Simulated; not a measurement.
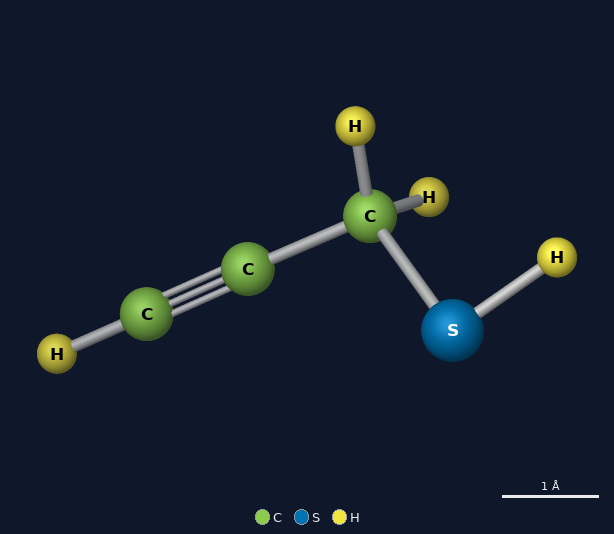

The picture shows the input geometry.

The calculation was set up as follows.

```yaml
crystal:
  periodic: [false, false, false]
  atoms:
    - {symbol: C, position_ang: [-0.859924, 1.547080, -1.104745]}
    - {symbol: C, position_ang: [-0.247185, 0.762286, -0.436202]}
    - {symbol: C, position_ang: [0.478669, -0.197418, 0.365719]}
    - {symbol: S, position_ang: [-0.393755, -1.802369, 0.327241]}
    - {symbol: H, position_ang: [-1.400028, 2.247325, -1.696825]}
    - {symbol: H, position_ang: [0.546199, 0.154539, 1.397054]}
    - {symbol: H, position_ang: [1.488928, -0.323715, -0.028632]}
    - {symbol: H, position_ang: [0.479297, -2.444926, 1.120391]}
basis:
  gaussian: {orbitals: "6-31G*"}
hamiltonian: {xc: {name: PBE}, dispersion: d3bj}
md: {timestep: 1 fs, n_steps: 50, ensemble: nvt_nose_hoover, temperature: 300, initial_velocities: maxwell_boltzmann, seed: 313}
```

Command:

```sh
dft run in.yaml --threads 2 --pin off --events-out ev --progress --plain --max-ram 32768MiB --backend cpu
```

Output (its end):

```
mean field -13999.57621495 eV, -514.4749366458 hartree, gradient 2.7e-5 eV, S^2 0.000000; 1 other end points of the search recorded, 0 dependent functions left out
the calculation of the forces begins
reference -13999.57624032 eV, -514.4749375780 hartree; 19, 19 occupied and 53, 53 virtual orbitals, 879 factors
md step    50: t =    50.00 fs  T =   184.9 K  F+E_penalty+E_count = -13999.73553444 eV  E_kin = 0.143407 eV  conserved = -13999.60442052 eV  (26 SCF iters, 3 dispersion substeps)
Total energy: -13999.73555981 eV, -514.4807924614 hartree
Atom 0 at    -0.873480     1.462017    -1.155926 Å, force    -0.500563     0.512770     0.056069 eV/Å
Atom 1 at    -0.220650     0.769770    -0.398191 Å, force     0.589558    -0.404717     0.445811 eV/Å
Atom 2 at     0.513795    -0.197643     0.433975 Å, force     0.147933     0.740320    -0.351697 eV/Å
Atom 3 at    -0.414726    -1.765043     0.318615 Å, force    -0.399391    -0.581386     0.129412 eV/Å
Atom 4 at    -1.570804     2.159118    -1.597767 Å, force     0.261785    -0.165821    -0.133105 eV/Å
Atom 5 at     0.578152     0.170844     1.498036 Å, force     0.179024    -0.293430    -0.714058 eV/Å
Atom 6 at     1.523089    -0.421724    -0.001546 Å, force    -0.377069     0.494743     0.452560 eV/Å
Atom 7 at     0.677745    -2.535108     0.511240 Å, force     0.098722    -0.302478     0.115007 eV/Å
Dipole moment:     0.299200     0.084144     0.103766 e Å
```

The run converged.

Cost: the calculation behind this (8 atoms in its input) took 60 s of wall time on 2 threads of AMD EPYC 7R13. The host was shared, and the program was a development build.
